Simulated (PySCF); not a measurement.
**CH9Ge2NSi: a tour of settings**

Which settings matter for CH9Ge2NSi (`C=[N][GeH2][GeH2][SiH3]`), and how do bad ones show?

Programs: PySCF 2.14.0, with density-fitted response routines of our own. Each step states its level of theory. These are calculated values for one molecule in the gas phase, unless marked as measured. Atoms are numbered from 0 throughout.

## Step 1: Starting geometry

14 atoms, charge 0, multiplicity 1; geometry from: GFN2-xTB.

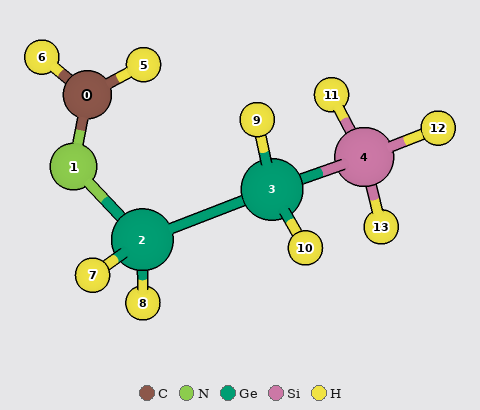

As it starts; carbon brown, nitrogen green, germanium teal, silicon pink, hydrogen yellow, atoms numbered.

## Step 2: Shielding tensors: PBE0/pcSseg-1

The job: settings as JSON, then the geometry in Å.

```
{"job": {"kind": "nmr", "xc": "PBE0", "basis": "pcSseg-1"}, "charge": 0, "multiplicity": 1}
C      2.238852    -1.343289     0.056228
N      2.228657    -0.586955    -0.937086
Ge     1.041345     0.785186    -1.249917
Ge    -0.658150     1.112176     0.443296
Si    -2.418791    -0.427707     0.648313
H      1.530883    -1.288132     0.897260
H      2.992093    -2.125208     0.130728
H      1.974640     1.942538    -1.521841
H      0.511691     0.409095    -2.616696
H      0.087016     1.282022     1.758387
H     -1.154639     2.531544     0.264890
H     -1.881034    -1.757650     0.947503
H     -3.323643    -0.034649     1.727382
H     -3.169598    -0.499444    -0.605459
```

Method: GIAO PBE0/pcSseg-1 NMR shielding, non-relativistic, gas phase.

Started as:

```console
$ OMP_NUM_THREADS=1 python probes_run.py task.json out
```

One launch serves the whole session: the jobs run in the order shown.

Log:

```text
coarse grid: 53792 points
cycle   1  E = -4540.4182582491  dE = -1.129e+00  |g| = 1.208e+00  |ddm| = 3.545e+00
cycle   2  E = -4540.3004683386  dE =  1.178e-01  |g| = 1.338e+00  |ddm| = 1.370e+00
cycle   3  E = -4540.4920462957  dE = -1.916e-01  |g| = 3.426e-01  |ddm| = 1.127e+00
cycle   4  E = -4540.5158742718  dE = -2.383e-02  |g| = 9.993e-02  |ddm| = 2.922e-01
cycle   5  E = -4540.5174943366  dE = -1.620e-03  |g| = 1.713e-02  |ddm| = 8.227e-02
cycle   6  E = -4540.5175739916  dE = -7.966e-05  |g| = 4.082e-03  |ddm| = 2.221e-02
cycle   7  E = -4540.5175782999  dE = -4.308e-06  |g| = 8.615e-04  |ddm| = 4.146e-03
final grid: 108552 points
cycle   8  E = -4540.5176093521  dE = -1.058e-08  |g| = 1.100e-03  |ddm| = 2.858e-03
cycle   9  E = -4540.5176091299  dE =  2.222e-07  |g| = 1.623e-03  |ddm| = 2.513e-03
cycle  10  E = -4540.5176095932  dE = -4.632e-07  |g| = 2.761e-04  |ddm| = 1.364e-03
cycle  11  E = -4540.5176096108  dE = -1.769e-08  |g| = 4.694e-05  |ddm| = 2.289e-04
cycle  12  E = -4540.5176096113  dE = -4.457e-10  |g| = 3.899e-06  |ddm| = 4.494e-05
converged SCF energy = -4540.5176096113

GIAO shielding tensors (ppm)
atom      isotropic    diamagn.    paramagn.     s11        s22        s33       span
  0 C       15.368     256.151    -240.783    -85.996     14.102    117.997    203.993
  1 N     -163.580     332.079    -495.660   -590.248   -186.222    285.729    875.977
  2 Ge    1445.532    2756.170   -1310.638   1248.640   1453.227   1634.728    386.088
  3 Ge    1750.696    2759.641   -1008.946   1715.388   1731.738   1804.960     89.572
  4 Si     455.968     879.925    -423.958    446.841    451.392    469.670     22.829
  5 H       23.074      33.826     -10.753     20.698     22.172     26.351      5.653
  6 H       22.974      27.732      -4.758     21.364     22.827     24.731      3.367
  7 H       26.325      28.890      -2.564     19.821     21.576     37.578     17.757
  8 H       26.496      29.454      -2.957     20.223     21.947     37.319     17.096
  9 H       28.237      30.842      -2.605     21.497     22.851     40.362     18.865
 10 H       28.612      30.189      -1.577     21.593     23.183     41.061     19.468
 11 H       28.029      28.841      -0.813     23.828     26.369     33.889     10.061
 12 H       27.881      28.177      -0.297     23.784     25.265     34.593     10.809
 13 H       28.008      28.482      -0.474     23.981     25.942     34.102     10.120
```

Wall time 41 s (1 thread of Intel Xeon 6975P-C, shared host); peak memory 0.78 GiB.

The references, computed at this level on geometries of the same kind, shield at (ppm): 1H TMS 31.72, 13C TMS 186.9, 29Si TMS 349.2, 15N NH3 267.7, 73Ge GeMe4 1331. Their shielding less the atom's gives the shift. The references are single molecules in the gas phase, so shifts against H2O, NH3, PH3, H3PO4 or CFCl3 are not on the usual liquid scales and can be off by tens of ppm. Atoms listed in one row are averaged.

| atoms | environment | σ (ppm) | δ (ppm) |
| --- | --- | --- | --- |
| C0 | C=N carbon | 15.4 | 171.6 |
| H6 | hydrogen on a C=N carbon | 22.97 | 8.74 |
| H5 | hydrogen on a C=N carbon | 23.07 | 8.64 |
| H7, H8 | hydrogen on a germanium bonded to Ge, N | 26.41 | 5.31 |
| H11, H12, H13 | hydrogen on a silicon bonded to Ge | 27.97 | 3.74 |
| H9, H10 | hydrogen on a germanium bonded to Ge, Si | 28.42 | 3.29 |
| N1 | imine nitrogen | -163.6 | 431.3 |
| Ge2 | germanium bonded to Ge, N, 2 H | 1446 | -115 |
| Ge3 | germanium bonded to Ge, Si, 2 H | 1751 | -420 |
| Si4 | silicon bonded to Ge, 3 H | 456.0 | -106.8 |

Charges from the same density, by scheme (e):

| atoms | Mulliken | IAO | Hirshfeld | ESP fit |
| --- | --- | --- | --- | --- |
| C0 | 0.04 | -0.09 | 0.01 | 0.28 |
| N1 | -0.59 | -0.46 | -0.23 | -0.53 |
| Ge2 | 0.42 | 0.51 | 0.28 | 0.37 |
| Ge3 | -0.37 | 0.02 | 0.13 | -0.03 |
| Si4 | 0.41 | 0.34 | 0.23 | 0.31 |

ESP fit charges:

C0 0.28; N1 -0.53; Ge2 0.37; Ge3 -0.03; Si4 0.31; H5 0.00; H6 0.03; H7 -0.05; H8 -0.07; H9 -0.03; H10 -0.04; H11 -0.08; H12 -0.08; H13 -0.08

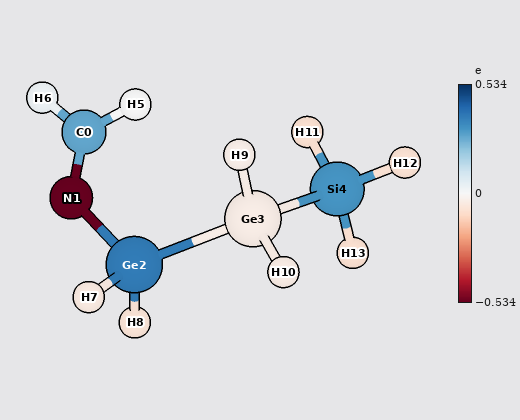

ESP fit charges, as colours on the atoms.

Mayer bond orders: C0–N1 1.96, N1–Ge2 0.87, Ge2–Ge3 0.87, Ge3–Si4 0.88.

Orbitals, density, ELF and potential are computed afterwards from the orbital file.

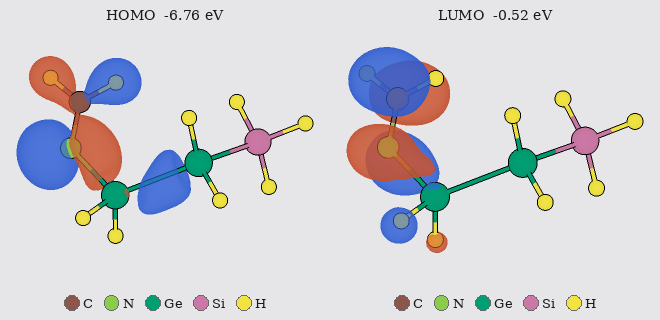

Frontier orbitals at PBE0/pcSseg-1; each surface holds 70 % of the orbital's density, blue and red mark the sign.

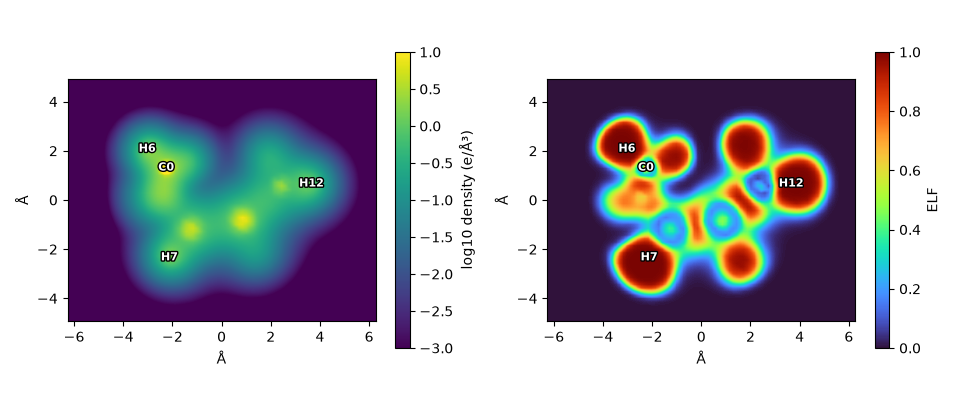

Density (left) and ELF (right) in a plane through or near 4 of the atoms.

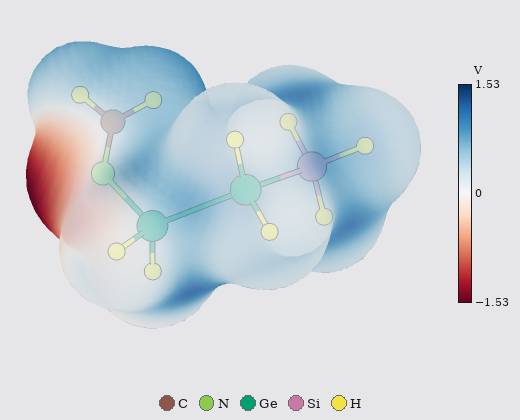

The potential that a unit positive charge feels on the 0.002 e/bohr³ surface, from -1.53 V near N1 to 1.07 V near H11.

## Step 3: TDDFT and polarisability: PBE0/def2-SVPD

Same as in step 2 but for these lines:

```diff
@@ -1,2 +1,2 @@
-{"job": {"kind": "nmr", "xc": "PBE0", "basis": "pcSseg-1"}, "charge": 0, "multiplicity": 1}
+{"job": {"kind": "uv", "xc": "PBE0", "basis": "def2-SVPD", "nstates": 6, "ntriplets": 2}, "charge": 0, "multiplicity": 1}
 C      2.238852    -1.343289     0.056228
```

With the program's defaults for keys left out, this is: TDDFT PBE0/def2-SVPD, vertical, gas phase, core orbitals frozen in the response.

Log:

```text
coarse grid: 53792 points
cycle   1  E = -4540.2522124235  dE = -1.017e+00  |g| = 5.844e-01  |ddm| = 4.785e+00
cycle   2  E = -4540.1645788472  dE =  8.763e-02  |g| = 8.577e-01  |ddm| = 2.198e+00
cycle   3  E = -4540.2958142742  dE = -1.312e-01  |g| = 1.843e-01  |ddm| = 1.695e+00
cycle   4  E = -4540.3028062048  dE = -6.992e-03  |g| = 2.606e-02  |ddm| = 2.803e-01
cycle   5  E = -4540.3029260979  dE = -1.199e-04  |g| = 8.313e-03  |ddm| = 4.841e-02
cycle   6  E = -4540.3029493636  dE = -2.327e-05  |g| = 1.606e-03  |ddm| = 1.750e-02
cycle   7  E = -4540.3029500141  dE = -6.505e-07  |g| = 3.536e-04  |ddm| = 2.909e-03
final grid: 108552 points
cycle   8  E = -4540.3029431084  dE = -7.400e-08  |g| = 4.459e-04  |ddm| = 6.420e-03
cycle   9  E = -4540.3029430517  dE =  5.669e-08  |g| = 7.002e-04  |ddm| = 1.718e-03
cycle  10  E = -4540.3029431548  dE = -1.030e-07  |g| = 1.233e-04  |ddm| = 1.158e-03
cycle  11  E = -4540.3029431585  dE = -3.760e-09  |g| = 1.633e-05  |ddm| = 1.908e-04
cycle  12  E = -4540.3029431586  dE = -5.821e-11  |g| = 3.049e-06  |ddm| = 3.051e-05
converged SCF energy = -4540.3029431586

Static polarisability (au): isotropic 116.565, principal 96.753 114.942 138.000

Singlet excitations
state   eV       nm        f      main configurations
  1   4.1543    298.4   0.00046   H->L 0.97
  2   5.3607    231.3   0.03055   H->L+1 0.80, H->L+2 0.17
  3   5.6606    219.0   0.14342   H->L+2 0.78, H->L+1 0.18
  4   5.9090    209.8   0.00231   H->L+3 0.98
  5   6.1343    202.1   0.00878   H->L+4 0.86, H->L+5 0.09
  6   6.3169    196.3   0.03847   H->L+5 0.85, H->L+4 0.10

Triplet excitations (Tamm-Dancoff, eV): 3.4918 5.0019
```

Wall time 37 s (1 thread of Intel Xeon 6975P-C, shared host); peak memory 0.89 GiB.

The orbitals next to the gap, with their largest atomic shares:

| orbital | eV | atoms |
| --- | --- | --- |
| HOMO−3 | -9.12 | N1 17 %, Ge3 16 %, Ge2 14 % |
| HOMO−2 | -8.72 | Ge2 24 %, H8 19 %, Ge3 17 % |
| HOMO−1 | -8.48 | Ge3 25 %, Si4 21 %, Ge2 18 % |
| HOMO | -6.77 | N1 52 %, C0 14 %, Ge2 10 % |
| LUMO | -0.63 | C0 41 %, N1 35 %, H5 7 % |
| LUMO+1 | -0.43 | Ge2 23 %, Si4 22 %, Ge3 20 % |
| LUMO+2 | -0.09 | Ge3 27 %, Ge2 15 %, H10 15 % |

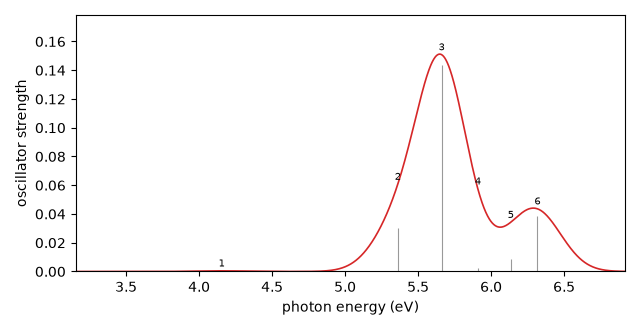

Absorption spectrum from the 6 singlet states computed; above the last one it falls off for lack of states. Lines are broadened to a width of 0.40 eV (Gaussian).

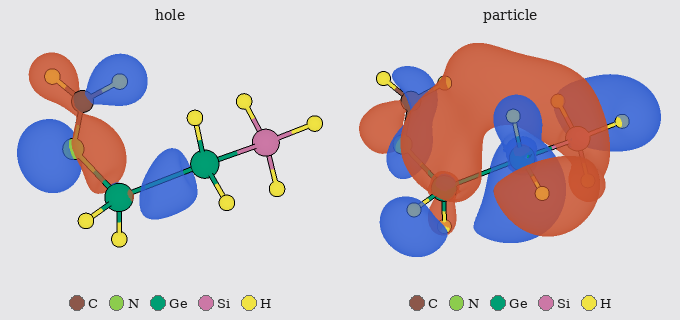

Leading natural transition orbitals of singlet state 3: the electron leaves the hole (left) for the particle orbital (right).

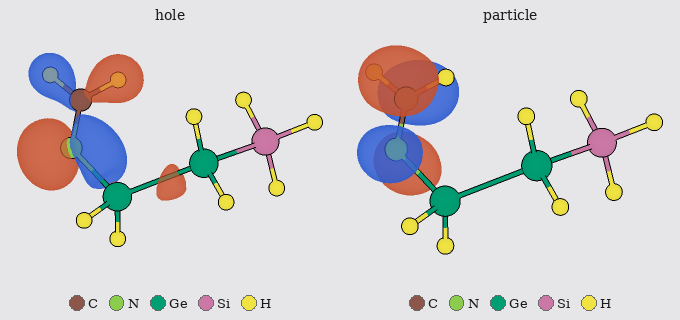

Leading natural transition orbitals of singlet state 1: the electron leaves the hole (left) for the particle orbital (right).

Further results of this job:

| property | computed |
| --- | --- |
| dipole moment (D) | 1.79 |
| polarisability (Å³) | 17.27 |
| HOMO–LUMO gap (eV) | 6.14 |
| −ε(HOMO) (eV) | 6.77 |

## Step 4: J couplings: PBE0/6-31++G**

Same as in step 3 but for these lines:

```diff
@@ -1,2 +1,2 @@
-{"job": {"kind": "uv", "xc": "PBE0", "basis": "def2-SVPD", "nstates": 6, "ntriplets": 2}, "charge": 0, "multiplicity": 1}
+{"job": {"kind": "j", "xc": "PBE0", "basis": "6-31++G**", "grid": 0, "scf": {"max_cycle": 70}}, "charge": 2, "multiplicity": 1}
 C      2.238852    -1.343289     0.056228
```

Method: PBE0/6-31++G**.

Log:

```text
KeyError: 'Element ge (Z=32) not found in basis 6-31++G** version 1'
```

Run time: 0.01 s. Hardware: 1 thread of Intel Xeon 6975P-C, shared host.

Diagnosis: The basis 6-31++G** has no functions for an element of the molecule, so the input was refused before any integral. Besides, the charge was set to +2 in this input. Cure: choose a basis that covers all elements, and undo the other change.

[end of part 1 of 2]
